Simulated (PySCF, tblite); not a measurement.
# C₅H₈N₂SeSi: geometry, infrared bands and NMR shifts

Aim: predict the infrared bands and NMR shifts of C₅H₈N₂SeSi (`C=N[SiH2][Se]CC(=C)C#N`).

Programs: tblite 0.8.0 and PySCF 2.14.0, with density-fitted response routines of our own. Each step states its level of theory. These are calculated values for one molecule in the gas phase, unless marked as measured. Atoms are numbered from 0 throughout.

### Step 1. Starting geometry

17 atoms, charge 0, multiplicity 1; geometry from: force field or distance geometry start.

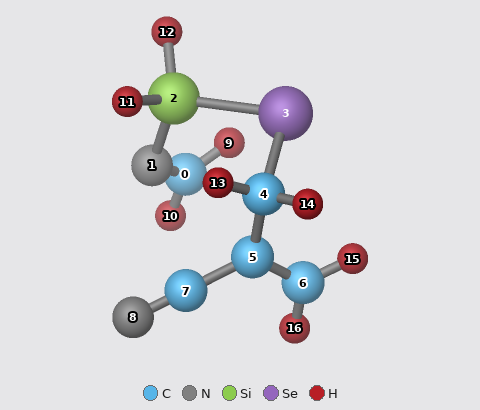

As it starts; carbon blue, nitrogen grey, silicon green, selenium purple, hydrogen red, atoms numbered.

### Step 2. Relaxing the molecule with GFN2-xTB

What the job is given:

```
{"job": {"kind": "relax", "xc": "GFN2-xTB", "basis": "xTB"}, "charge": 0, "multiplicity": 1}
C      2.048600     1.443700    -0.063200
N      1.628400     0.697600     0.884300
Si     1.693800    -1.085300     0.778500
Se     0.473200    -1.769700    -1.047200
C     -1.250900    -1.352600    -0.209200
C     -1.506000     0.130600    -0.208200
C     -1.620800     0.816400    -1.349100
C     -1.646200     0.822200     1.057300
N     -1.767500     1.364500     2.065100
H      2.427100     1.026200    -0.981000
H      1.987400     2.522300     0.044900
H      1.122700    -1.675700     2.002000
H      3.075200    -1.515300     0.628000
H     -1.272400    -1.767100     0.811000
H     -2.054500    -1.844200    -0.797000
H     -1.532200     0.315500    -2.289800
H     -1.812700     1.882900    -1.336300
```

Started as:

```sh
$ OMP_NUM_THREADS=1 python probes_run.py task.json out
```

The driver reads the jobs from task.json and runs them one after another.

The log of the run:

```text
step      E/eV     max force
  0    -692.76587    1.909
  1    -692.83198    1.647
  2    -692.86888    0.481
  3    -692.87730    1.297
  4    -692.89170    0.400
  5    -692.90103    0.262
  6    -692.91522    0.281
  7    -692.92348    0.285
  8    -692.93228    0.261
  9    -692.93997    0.259
 10    -692.94865    0.268
 11    -692.95542    0.224
 12    -692.95944    0.165
 13    -692.96269    0.160
 14    -692.96717    0.210
 15    -692.97281    0.259
 16    -692.97740    0.185
 17    -692.98015    0.107
 18    -692.98247    0.158
 19    -692.98470    0.163
 20    -692.98648    0.134
 21    -692.98767    0.083
 22    -692.98850    0.073
 23    -692.98926    0.071
 24    -692.98999    0.074
 25    -692.99054    0.049
 26    -692.99097    0.049
 27    -692.99137    0.051
 28    -692.99175    0.057
 29    -692.99205    0.038
 30    -692.99228    0.037
 31    -692.99251    0.041
 32    -692.99276    0.035
 33    -692.99297    0.032
 34    -692.99316    0.033
 35    -692.99339    0.042
 36    -692.99373    0.056
 37    -692.99420    0.064
 38    -692.99472    0.058
 39    -692.99515    0.060
 40    -692.99548    0.048
 41    -692.99577    0.047
 42    -692.99604    0.046
 43    -692.99626    0.039
 44    -692.99647    0.043
 45    -692.99673    0.050
 46    -692.99705    0.058
 47    -692.99741    0.061
 48    -692.99776    0.046
 49    -692.99810    0.056
 50    -692.99845    0.070
 51    -692.99880    0.062
 52    -692.99909    0.040
 53    -692.99933    0.044
 54    -692.99955    0.040
 55    -692.99978    0.045
 56    -693.00000    0.043
 57    -693.00021    0.037
 58    -693.00043    0.041
 59    -693.00073    0.055
 60    -693.00120    0.072
 61    -693.00205    0.086
 62    -693.00329    0.110
 63    -693.00457    0.130
 64    -693.00607    0.131
 65    -693.00646    0.154
 66    -693.00847    0.073
 67    -693.00953    0.118
 68    -693.01147    0.175
 69    -693.01404    0.195
 70    -693.01806    0.174
 71    -693.02216    0.262
 72    -693.01499    0.572
 73    -693.02861    0.273
 74    -693.02983    0.127
 75    -693.03447    0.097
 76    -693.03739    0.182
 77    -693.04010    0.131
 78    -693.04431    0.135
 79    -693.04605    0.123
 80    -693.04855    0.125
 81    -693.05012    0.167
 82    -693.05174    0.110
 83    -693.05296    0.084
 84    -693.05433    0.090
 85    -693.05578    0.074
 86    -693.05722    0.112
 87    -693.05812    0.068
 88    -693.05867    0.072
 89    -693.05915    0.063
 90    -693.05981    0.056
 91    -693.06036    0.057
 92    -693.06074    0.043
 93    -693.06107    0.042
 94    -693.06154    0.046
 95    -693.06221    0.057
 96    -693.06302    0.083
 97    -693.06377    0.085
 98    -693.06428    0.059
 99    -693.06461    0.050
100    -693.06492    0.046
101    -693.06533    0.063
102    -693.06586    0.063
103    -693.06651    0.066
104    -693.06718    0.050
105    -693.06774    0.083
106    -693.06807    0.186
107    -693.06843    0.064
108    -693.06875    0.047
109    -693.06919    0.039
110    -693.06951    0.042
111    -693.07023    0.063
112    -693.07080    0.056
113    -693.07138    0.056
114    -693.07189    0.057
115    -693.07233    0.049
116    -693.07257    0.026
117    -693.07268    0.026
118    -693.07274    0.029
119    -693.07279    0.018
120    -693.07283    0.012
121    -693.07286    0.011
122    -693.07289    0.012
123    -693.07292    0.021
124    -693.07297    0.023
125    -693.07302    0.022
126    -693.07307    0.016
127    -693.07310    0.012
128    -693.07313    0.014
129    -693.07315    0.015
130    -693.07317    0.009
```

The steps of the relaxation: (not every step is listed)

```csv
step,energy from step 0 (eV),largest force (eV/Å)
0,0.0000,1.9091
1,-0.0661,1.6475
2,-0.1030,0.4807
3,-0.1114,1.2974
4,-0.1258,0.3996
5,-0.1352,0.2617
6,-0.1494,0.2810
7,-0.1576,0.2849
8,-0.1664,0.2610
19,-0.2188,0.1635
30,-0.2264,0.0370
41,-0.2299,0.0470
52,-0.2332,0.0404
63,-0.2387,0.1299
74,-0.2640,0.1269
85,-0.2899,0.0742
96,-0.2972,0.0830
107,-0.3026,0.0638
118,-0.3069,0.0291
125,-0.3072,0.0217
126,-0.3072,0.0157
127,-0.3072,0.0124
128,-0.3073,0.0142
129,-0.3073,0.0147
130,-0.3073,0.0093
```

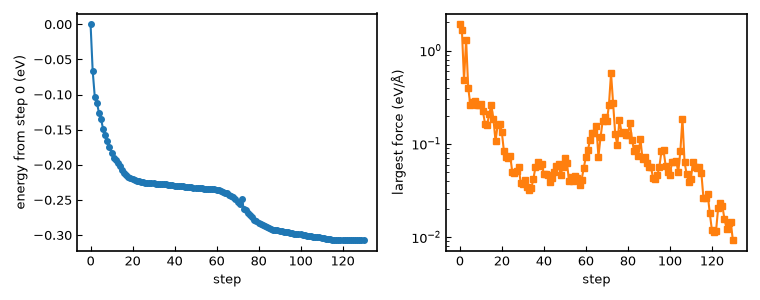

Energy and force, step by step.

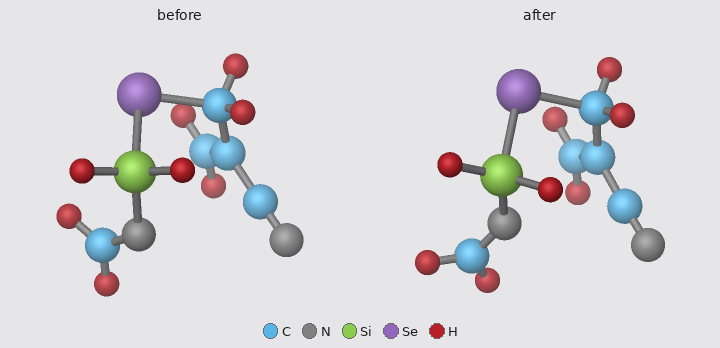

The geometry before (left) and after (right).

Close pairs (by a distance rule), those that changed most:

```csv
bond,before (Å),after (Å),change (Å)
N1–Si2,1.787,1.711,-0.076
C5–C7,1.449,1.417,-0.032
Se3–C4,1.962,1.992,+0.030
C0–N1,1.277,1.248,-0.029
C4–H14,1.110,1.092,-0.019
Si2–H11,1.474,1.456,-0.018
C0–H9,1.077,1.092,+0.015
C4–C5,1.505,1.494,-0.011
```

The final coordinates are the input of the step that follows.

### Step 3. Harmonic vibrations with GFN2-xTB

What the job is given:

```
{"job": {"kind": "ir", "xc": "GFN2-xTB", "basis": "xTB"}, "charge": 0, "multiplicity": 1}
C      2.081008     1.566419    -0.037763
N      1.441608     0.582896     0.387230
Si     1.711734    -1.083489     0.664884
Se     0.321891    -2.090337    -0.859548
C     -1.411591    -1.404595    -0.158770
C     -1.501421     0.085501    -0.205588
C     -1.591174     0.787827    -1.334405
C     -1.499077     0.739625     1.051063
N     -1.524939     1.246972     2.078651
H      3.136166     1.550828    -0.319562
H      1.571749     2.521743    -0.137822
H      1.171927    -1.289131     2.000924
H      3.009114    -1.710221     0.426764
H     -1.514087    -1.784265     0.858535
H     -2.166288    -1.862089    -0.801175
H     -1.585793     0.292191    -2.291274
H     -1.657826     1.862155    -1.332056
```

The log of the run:

```text
mode    cm-1     km/mol
  1      -7.0      0.52
  2      39.1      3.49
  3      49.8      3.07
  4      76.7      2.54
  5     106.0      4.31
  6     139.6      3.21
  7     166.5      7.80
  8     187.7      4.90
  9     230.2      5.66
 10     284.1      7.91
 11     347.2      6.66
 12     351.0     18.78
 13     462.1     22.03
 14     475.2      6.70
 15     490.5     75.02
 16     568.8      2.89
 17     577.1     26.56
 18     642.4      0.24
 19     692.5    369.10
 20     712.9      3.98
 21     744.0    149.98
 22     787.5    142.66
 23     798.3      3.48
 24     848.9      1.33
 25     899.0     21.85
 26     952.7      2.86
 27     994.5     12.45
 28    1091.4      0.89
 29    1134.6     10.90
 30    1175.4     12.90
 31    1259.8      3.48
 32    1386.4      3.65
 33    1418.4      2.05
 34    1444.5      0.86
 35    1656.9      8.86
 36    1763.7     74.23
 37    2265.6    255.08
 38    2319.7    166.61
 39    2373.7    135.20
 40    2897.8     70.10
 41    2964.2      5.52
 42    2973.2      8.93
 43    2979.3     25.87
 44    3102.4      3.63
 45    3138.3     14.42
```

Which atoms move in the most intense modes:

```csv
cm⁻¹,km/mol,atoms
490,75.0,"H11 42 %, H12 28 %, Si2 17 %"
692,369.1,"H11 48 %, H12 38 %"
744,150.0,"H11 45 %, H12 42 %"
788,142.7,"Si2 43 %, N1 27 %, C0 13 %"
1764,74.2,"N1 51 %, C0 47 %"
2266,255.1,H12 97 %
2320,166.6,H11 97 %
2374,135.2,"C7 60 %, N8 39 %"
```

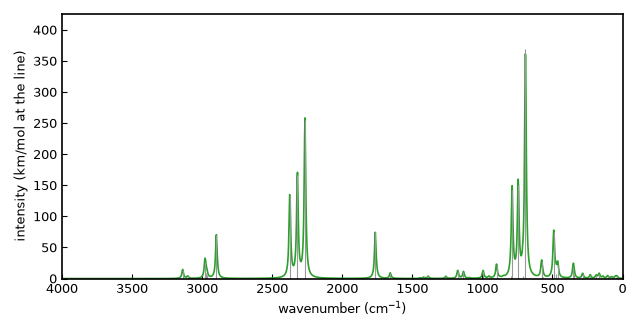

The infrared spectrum from these modes, unscaled. Lines are broadened to a width of 14 cm⁻¹ (Lorentzian).

### Step 4. NMR shieldings: PBE0/pcSseg-1

The job, as its differences from that of step 3:

```diff
@@ -1,2 +1,2 @@
-{"job": {"kind": "ir", "xc": "GFN2-xTB", "basis": "xTB"}, "charge": 0, "multiplicity": 1}
+{"job": {"kind": "nmr", "xc": "PBE0", "basis": "pcSseg-1"}, "charge": 0, "multiplicity": 1}
 C      2.081008     1.566419    -0.037763
```

Level: GIAO PBE0/pcSseg-1 NMR shielding, non-relativistic, gas phase.

The log of the run:

```text
coarse grid: 69664 points
cycle   1  E = -2994.7080383296  dE =  1.321e-01  |g| = 8.308e-01  |ddm| = 4.098e+00
cycle   2  E = -2994.5531851483  dE =  1.549e-01  |g| = 1.065e+00  |ddm| = 1.406e+00
cycle   3  E = -2994.7539143701  dE = -2.007e-01  |g| = 3.949e-01  |ddm| = 1.122e+00
cycle   4  E = -2994.7845223608  dE = -3.061e-02  |g| = 1.029e-01  |ddm| = 3.036e-01
cycle   5  E = -2994.7863273093  dE = -1.805e-03  |g| = 4.570e-02  |ddm| = 1.139e-01
cycle   6  E = -2994.7867563047  dE = -4.290e-04  |g| = 8.177e-03  |ddm| = 3.577e-02
cycle   7  E = -2994.7867725274  dE = -1.622e-05  |g| = 2.968e-03  |ddm| = 1.115e-02
cycle   8  E = -2994.7867746722  dE = -2.145e-06  |g| = 1.012e-03  |ddm| = 3.205e-03
final grid: 146000 points
cycle   9  E = -2994.7867873658  dE =  4.366e-07  |g| = 1.694e-03  |ddm| = 3.077e-03
cycle  10  E = -2994.7867856323  dE =  1.734e-06  |g| = 3.121e-03  |ddm| = 3.994e-03
cycle  11  E = -2994.7867880814  dE = -2.449e-06  |g| = 3.443e-04  |ddm| = 2.631e-03
cycle  12  E = -2994.7867881071  dE = -2.571e-08  |g| = 7.242e-05  |ddm| = 2.877e-04
cycle  13  E = -2994.7867881083  dE = -1.232e-09  |g| = 6.083e-06  |ddm| = 6.518e-05
cycle  14  E = -2994.7867881083  dE = -1.910e-11  |g| = 3.092e-06  |ddm| = 8.774e-06
converged SCF energy = -2994.7867881083

GIAO shielding tensors (ppm)
atom      isotropic    diamagn.    paramagn.     s11        s22        s33       span
  0 C       17.614     251.509    -233.895    -71.558     -6.725    131.126    202.684
  1 N     -156.525     333.726    -490.251   -559.024   -185.383    274.832    833.856
  2 Si     377.593     880.638    -503.046    326.760    379.876    426.142     99.382
  3 Se    1632.937    3002.344   -1369.407   1015.854   1721.756   2161.201   1145.347
  4 C      153.122     246.132     -93.010    134.153    156.114    169.099     34.946
  5 C       51.802     261.043    -209.241    -73.942     71.955    157.394    231.336
  6 C       45.163     251.579    -206.416    -83.375     55.764    163.100    246.475
  7 C       61.653     259.798    -198.146    -59.519    -49.075    293.552    353.070
  8 N      -49.236     342.025    -391.261   -189.345   -178.543    220.181    409.526
  9 H       23.074      28.132      -5.059     21.043     21.826     26.352      5.308
 10 H       23.170      31.936      -8.766     21.584     22.295     25.631      4.048
 11 H       25.572      30.123      -4.551     22.858     23.695     30.163      7.305
 12 H       25.859      28.379      -2.520     21.673     23.574     32.330     10.657
 13 H       28.127      30.124      -1.997     22.713     27.153     34.515     11.802
 14 H       28.283      29.681      -1.398     22.592     26.467     35.790     13.199
 15 H       25.433      31.179      -5.746     20.194     24.797     31.308     11.115
 16 H       25.271      30.649      -5.377     20.604     25.279     29.931      9.327
```

Run time: 1.8 min. Hardware: 1 thread of Arm Neoverse N1, shared host; peak memory 0.99 GiB.

Shifts follow as δ = σ(reference) − σ, with reference shieldings (ppm) from runs at the same level and on the same kind of geometry: 1H TMS 31.72, 13C TMS 186.9, 29Si TMS 349.2, 15N NH3 267.7, 77Se Me2Se 1758. The references are single molecules in the gas phase, so shifts against H2O, NH3, PH3, H3PO4 or CFCl3 are not on the usual liquid scales and can be off by tens of ppm. Atoms listed in one row are averaged.

```csv
atoms,environment,σ (ppm),δ (ppm)
C0,C=N carbon,17.6,169.3
C6,terminal =CH2 carbon,45.2,141.8
C5,fully substituted alkene carbon,51.8,135.1
C7,nitrile carbon,61.7,125.3
C4,allylic sp3 CH2 bonded to Se,153.1,33.8
H9,hydrogen on a C=N carbon,23.07,8.64
H10,hydrogen on a C=N carbon,23.17,8.55
H16,hydrogen on a terminal =CH2 carbon,25.27,6.45
H15,hydrogen on a terminal =CH2 carbon,25.43,6.28
"H11, H12","hydrogen on a silicon bonded to N, Se",25.72,6.00
"H13, H14",hydrogen on an allylic sp3 CH2 bonded to Se,28.21,3.51
N1,imine nitrogen,-156.5,424.3
N8,nitrile nitrogen,-49.2,317.0
Si2,"silicon bonded to N, Se, 2 H",377.6,-28.4
Se3,"selenium bonded to C, Si",1633,125
```

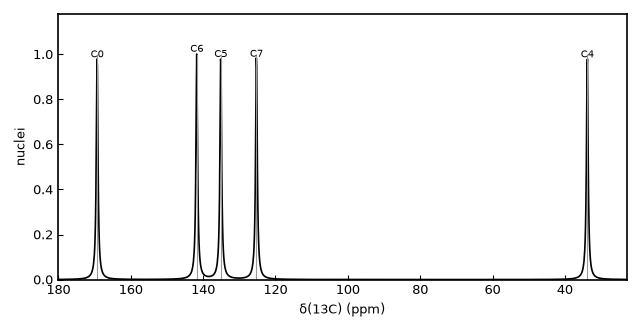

13C lines at the computed shifts, without couplings. Lines are broadened to a width of 0.54 ppm (Lorentzian).

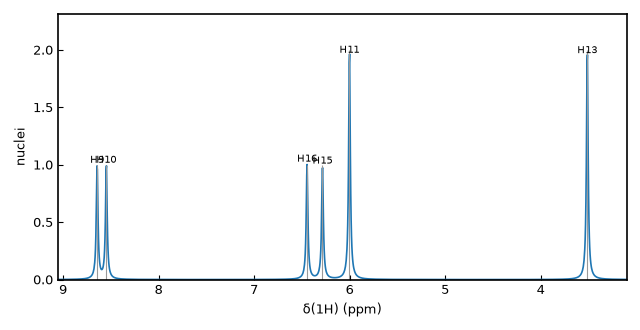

1H lines at the computed shifts, without couplings. Lines are broadened to a width of 0.02 ppm (Lorentzian).

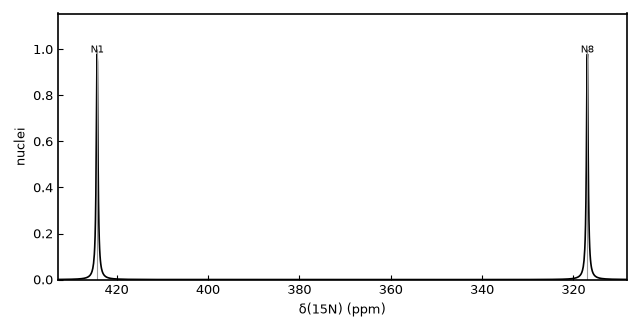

15N lines at the computed shifts, without couplings. Lines are broadened to a width of 0.43 ppm (Lorentzian).

The run also stored atomic charges by several schemes (e):

```csv
atoms,Mulliken,IAO,Hirshfeld,ESP fit
C0,0.08,-0.07,0.04,0.00
N1,-0.57,-0.52,-0.22,-0.19
Si2,0.75,0.76,0.32,0.30
Se3,-0.35,-0.11,-0.05,-0.16
C4,-0.19,-0.36,-0.07,-0.65
C5,-0.36,-0.02,0.01,0.13
C6,0.03,-0.27,-0.07,-0.53
C7,0.19,0.15,0.08,0.43
N8,-0.25,-0.24,-0.22,-0.50
```

Mulliken charges:

C0 0.08; N1 -0.57; Si2 0.75; Se3 -0.35; C4 -0.19; C5 -0.36; C6 0.03; C7 0.19; N8 -0.25; H9 0.10; H10 0.12; H11 -0.07; H12 -0.09; H13 0.17; H14 0.18; H15 0.12; H16 0.13

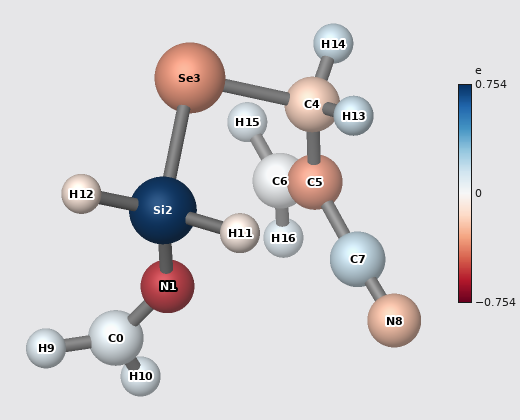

Mulliken charges, as colours on the atoms.

Mayer bond orders: C0–N1 1.95, N1–Si2 0.98, Si2–Se3 0.92, Se3–C4 1.03, C4–C5 0.99, C5–C6 1.90, C5–C7 1.03, C7–N8 3.02.

### Step 5. Summary of results

| quantity | value |
| --- | --- |
| strongest single infrared mode (GFN2-xTB) | 692 cm⁻¹, 369 km/mol |
| zero-point energy (GFN2-xTB) | 71.4 kcal/mol |
| 13C shifts against TMS (PBE0/pcSseg-1) | 169.3, 141.8, 135.1, 125.3, 33.8 ppm |
| 1H shifts against TMS (PBE0/pcSseg-1, means over atoms taken as alike) | 8.64, 8.55, 6.45, 6.28, 6.00, 3.51 ppm |
| 15N shifts against NH3 (PBE0/pcSseg-1) | 424.3, 317.0 ppm |
| 29Si shifts against TMS (PBE0/pcSseg-1) | -28.4 ppm |
| 77Se shifts against Me2Se (PBE0/pcSseg-1) | 125 ppm |

What this shows: Over 130 steps the energy fell by 0.307 eV; of the close pairs, N1–Si2 changed most, 1.787 to 1.711 Å. The lowest mode is slightly imaginary (7i cm⁻¹), a soft motion within the noise of the Hessian, so the minimum is not strictly shown. The strongest single mode, at 692 cm⁻¹, moves mainly H11 and H12. Unscaled tight-binding wavenumbers are off by several per cent, some by more. Its intensities can rank the bands wrongly. At PBE0/pcSseg-1: The widest tensor belongs to Se3: span 1145 ppm, with a paramagnetic part of -1369 ppm. Spin-orbit coupling is left out, which matters for shieldings and couplings at and beside the heavy atoms.
